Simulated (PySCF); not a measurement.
Br$_{2}$H$_{4}$SSi$_{2}$ (SMILES [SiH3]S[SiH](Br)Br)

```
atom    x (Å)    y (Å)    z (Å)
  Si   1.7261  -0.2379  -0.2394
   S   0.1728   1.1492  -0.8460
  Si  -1.6130   0.4250   0.0613
  Br  -2.0285  -1.6876  -0.4546
  Br  -1.5096   0.4957   2.2712
   H   1.4044  -1.5099  -0.8709
   H   1.6714  -0.3098   1.2144
   H   2.8950   0.4338  -0.7713
   H  -2.7050   1.2476  -0.3899
```

Geometry: GFN2-xTB.

All numbers below come from PySCF, wB97X-D/def2-SVPD, SCF density, gas phase.

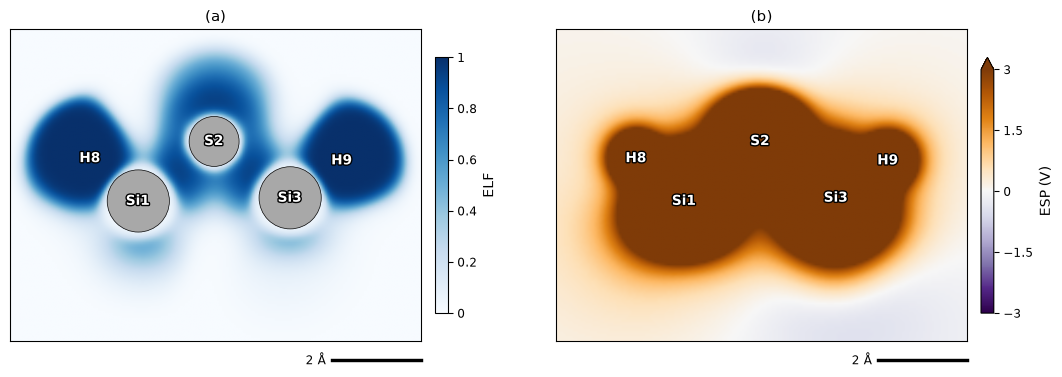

Figure 1. (a) ELF; (b) molecular electrostatic potential on the plane of atoms Si1, S2 and Si3. Grey discs cover the atomic cores in the ELF map.

> What does the map show?

The section cuts through Si, S and H sites.
Si–S (2.13 Å): the ELF peaks at about 0.90 between the atoms: localised, covalent bonding.
Si–H (1.44 Å): the ELF climbs to about 1 towards the hydrogen, as it does in any bond to H.
The ELF also peaks beside S2, away from the bonds: lone-pair regions.
In this plane, outside the dense part of the molecule, the potential is most negative (−0.4 V) near Br4, which lies off the plane.

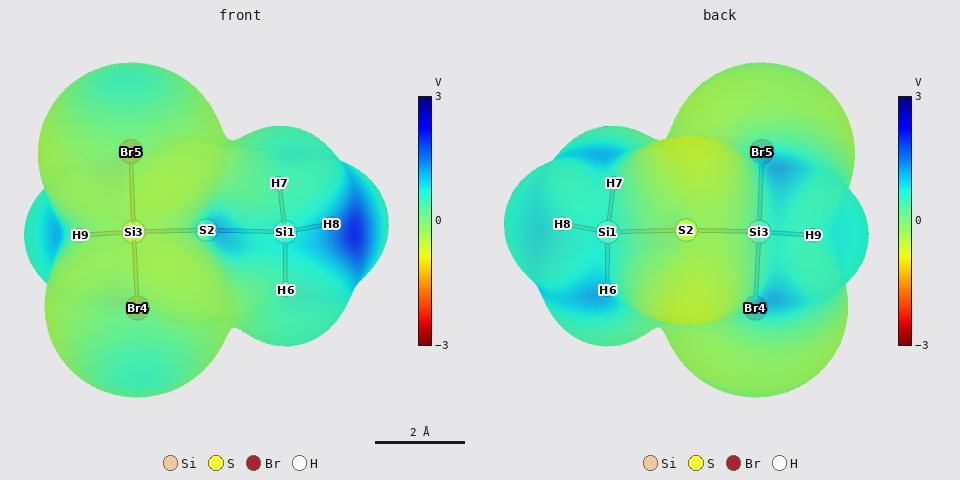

Figure 2. The molecular electrostatic potential painted on the density surface at 0.002 e/bohr³, seen from the front and from behind; the colour scale runs from red (negative) to blue (positive).

> Where is the surface potential most negative and most positive?

The most negative region (about −0.6 V) lies over S2, the most positive (about +2.0 V) over Si1. Br4 shows a σ-hole: about +0.6 V at the tip opposite its bond, against about −0.2 V on its flanks. Br5 shows a σ-hole: about +0.6 V at the tip opposite its bond, against about −0.3 V on its flanks.

> What dipole moment does the calculation give?

Its dipole moment is 1.36 D.

Cost: the TDDFT wB97X-D/def2-SVPD run behind this (9 atoms in its input) needed 51 s of wall time on one thread of Arm Neoverse V1, with a peak memory of 0.84 GiB. The host was shared with other jobs, which can slow a run.
